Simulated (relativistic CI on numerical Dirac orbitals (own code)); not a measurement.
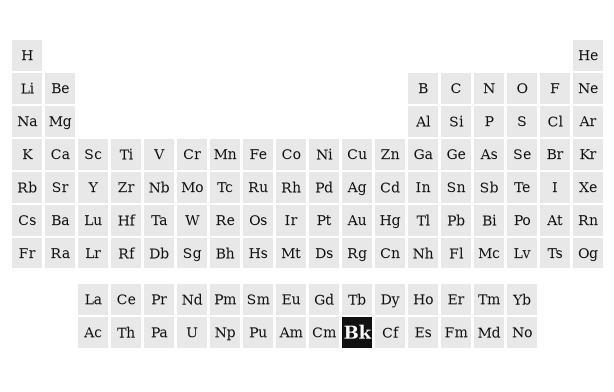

*The place of berkelium in the periodic table.*

Run report: Bk, relativistic CI calculation

- system: Bk.
- method: Dirac-Coulomb-Breit CI, KLI orbitals optimised for each configuration, model QED (radiative potential, 1s self-energy scaled to tabulated hydrogen-like ionisation energies), numerical settings as typed (relativistic CI on numerical Dirac orbitals, in-house)

**Input file**
```
atom Bk  Z=97  charge=0  electrons=97
nucleus A=247  rms_radius_fm=5.8153
hamiltonian dirac-coulomb  breit=on  qed=on  c_scale=1
orbitals kli  potential=per-configuration
slater_scale 1
correlation none
mixing on
grid step=0.0125 r_max=323.6
scf mixing=0.4 start=green max_iterations=30 tolerance=2e-08 node_fill=0.05
configurations
  [Rn] 5f9 7s2
  [Rn] 5f10 7s
end
```

Launched within a batch (the task file carries these settings):
```bash
python <driver script> task.json out
```

The program writes its results to a structured record and prints no log; tables and figures of this report are taken from that record.

**What the run reported**

| quantity | value |
| --- | --- |
| outcome | not converged |
| hardware | 1 CPU thread, shared host |

**What went wrong**

The run did not meet its convergence test, so its last values are not results. To bear in mind: SCF of 1s2 2s2 2p6 3s2 3p6 3d10 4s2 4p6 4d10 4f14 5s2 5p6 5d10 5f9 6s2 6p6 7s2 did not converge.
